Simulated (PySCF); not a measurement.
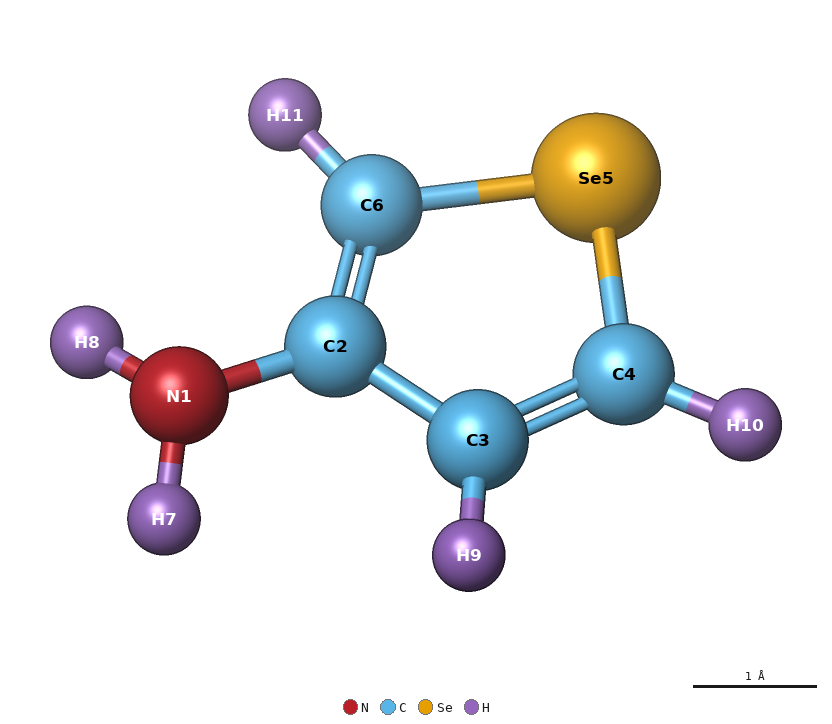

The atoms are numbered. The geometry was computed by an optimisation with PBE0-D3(BJ)/def2-SVP. No frequency run is at hand to confirm it as a minimum.

Question: What is the geometry at Se5?

Answer: Se5 has 2 neighbours (C4 at 1.85, C6 at 1.86 Å); the arrangement is bent.

Question: What is the geometry at C6?

Answer: C6 has 3 neighbours (C2 at 1.37, Se5 at 1.86, H11 at 1.09 Å); the arrangement is trigonal planar.

Question: What is the geometry at C4?

Answer: C4 has 3 neighbours (C3 at 1.36, Se5 at 1.85, H10 at 1.09 Å); the arrangement is trigonal planar.

Question: How are the neighbours of atom 3 arranged?

Answer: C3 has 3 neighbours (C2 at 1.44, C4 at 1.36, H9 at 1.09 Å); the arrangement is trigonal planar.

Question: What is the dihedral angle N1–C2–C3–C4?

Answer: 177° in size, that is anti.

Time and hardware: the PBE0-D3(BJ)/def2-SVP geometry optimisation behind this (11 atoms in its input) took 27 s on one thread (processor not recorded).
